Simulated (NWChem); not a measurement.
## Energy and gradient calculation, with input and output: SiN2H6

The run: energy and gradient calculation of SiN2H6. Method and program: SVWN5/6-311+G**, RKS (NWChem 7.3.0).

The geometry comes from this level: PBE0-D4/def2-TZVP.

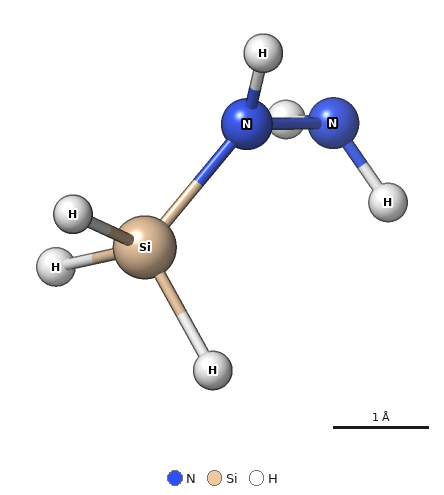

Figure 1. The input geometry (ball-and-stick view, seen at a tilt). Bond lengths as drawn: H–N 1.00 to 1.01 Å, H–Si 1.49 Å, N–N 1.41 Å and N–Si 1.71 Å.

**Results in brief**

- outcome: converged
- total energy: −400.529075 hartree
- largest force: 0.637 eV/Å
- hardware: 1 thread of Intel Xeon (Sapphire Rapids), 32 GiB of memory available, shared host
- wall time: 23 s
- peak memory: 0.12 GiB

**Input**
```python
from ase import Atoms
from ase.calculators.nwchem import NWChem

mol = Atoms(['N', 'N', 'Si', 'H', 'H', 'H', 'H', 'H', 'H'], positions=[
    [-0.558800, 0.925000, -1.203100],
    [-0.285500, 0.708200, 0.159700],
    [0.408400, -0.736600, 0.767500],
    [0.267900, 0.761300, -1.767500],
    [-1.290500, 0.297600, -1.515600],
    [-0.377500, 1.549300, 0.701800],
    [1.729200, -1.040000, 0.139600],
    [-0.469800, -1.907300, 0.484500],
    [0.576500, -0.557300, 2.233000],
])

calc = NWChem(
    label='mymol',
    theory='dft',
    memory='2200 mb',
    basis='6-311+G**',
    basispar='spherical bse',
    dft={'xc': 'slater vwn_5', 'mult': '1', 'grid': 'fine', 'convergence': 'energy 1e-08', 'iterations': '100', 'mulliken': None, 'print': 'low'},
)
mol.calc = calc

forces = mol.get_forces()
e = mol.get_potential_energy()
print(f"E = {e:.6f} eV")
print("forces (eV/A):")
for s, f in zip(mol.symbols, forces):
    print(f"{s:2s} {f[0]:10.5f} {f[1]:10.5f} {f[2]:10.5f}")
```

**File mymol.nwi**
```
title "mymol"

permanent_dir mymol

scratch_dir mymol

start mymol

geometry units angstrom nocenter noautosym noautoz
  N  -5.5879999999999996e-01 9.2500000000000004e-01 -1.2031000000000001e+00
  N  -2.8549999999999998e-01 7.0820000000000005e-01 1.5970000000000001e-01
  Si 4.0839999999999999e-01 -7.3660000000000003e-01 7.6749999999999996e-01
  H  2.6790000000000003e-01 7.6129999999999998e-01 -1.7675000000000001e+00
  H  -1.2905000000000000e+00 2.9759999999999998e-01 -1.5156000000000001e+00
  H  -3.7750000000000000e-01 1.5492999999999999e+00 7.0179999999999998e-01
  H  1.7292000000000001e+00 -1.0400000000000000e+00 1.3960000000000000e-01
  H  -4.6980000000000000e-01 -1.9073000000000000e+00 4.8449999999999999e-01
  H  5.7650000000000001e-01 -5.5730000000000002e-01 2.2330000000000001e+00
end

memory 2200 mb

basis spherical bse noprint
   * library 6-311+G**
end

dft
  xc slater vwn_5
  mult 1
  grid fine
  convergence energy 1e-08
  iterations 100
  mulliken
  print low
end

task dft gradient
```

Launch command:
```bash
export ASE_NWCHEM_COMMAND="nwchem PREFIX.nwi > PREFIX.nwo"
python run.py
```

**Log**
```
E = -10898.951277 eV
forces (eV/A):
N     0.04469    0.15992    0.61475
N    -0.06417   -0.15627   -0.52353
Si    0.00586   -0.03939    0.01095
H     0.46794    0.00288   -0.33311
H    -0.46943   -0.27716   -0.17581
H    -0.06340    0.47612    0.34736
H     0.21170   -0.03445   -0.11153
H    -0.15118   -0.17710   -0.05178
H     0.01805    0.04551    0.22271
```
